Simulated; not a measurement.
```yaml
crystal:
  periodic: [false, false, false]
  atoms:
    - {symbol: C, position_ang: [-0.330922, 0.543707, -0.162517]}
    - {symbol: C, position_ang: [0.477776, -0.726735, 0.207016]}
    - {symbol: O, position_ang: [0.835369, -0.791965, 1.335939]}
    - {symbol: O, position_ang: [0.642119, -1.552776, -0.715750]}
    - {symbol: H, position_ang: [-0.276312, 0.751403, -1.234251]}
    - {symbol: H, position_ang: [0.014847, 1.407288, 0.412100]}
    - {symbol: H, position_ang: [-1.382011, 0.372570, 0.097026]}
basis:
  gaussian: {orbitals: "def2-TZVPPD.json"}
total_charge: -1
hamiltonian: {xc: {name: wB97M-V}}
```

Geometry: moved along internal coordinates away from the minimum.

Work out the structure from the coordinates.

The species is C₂H₃O₂⁻. As SMILES it reads `CC(=O)[O-]`. It has no ring. Coordination: 1 C tetrahedral; 1 C trigonal planar.

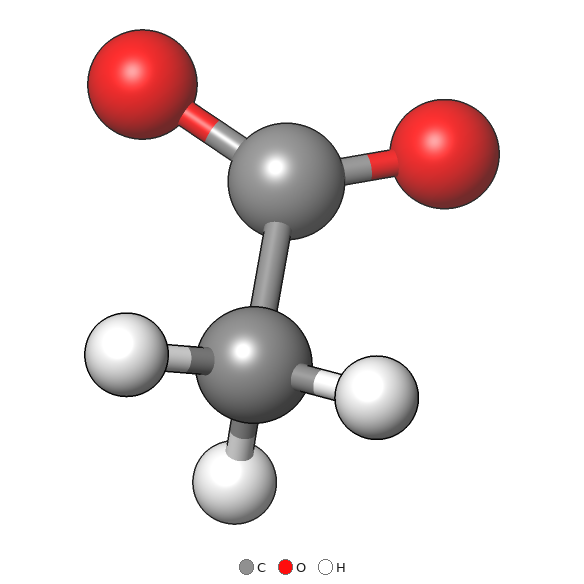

Simulated data, not a measurement (program: the program).

Timing: the run behind this (7 atoms in its input) took 7.5 s of wall time on 2 threads (processor not recorded). The program was a development build.
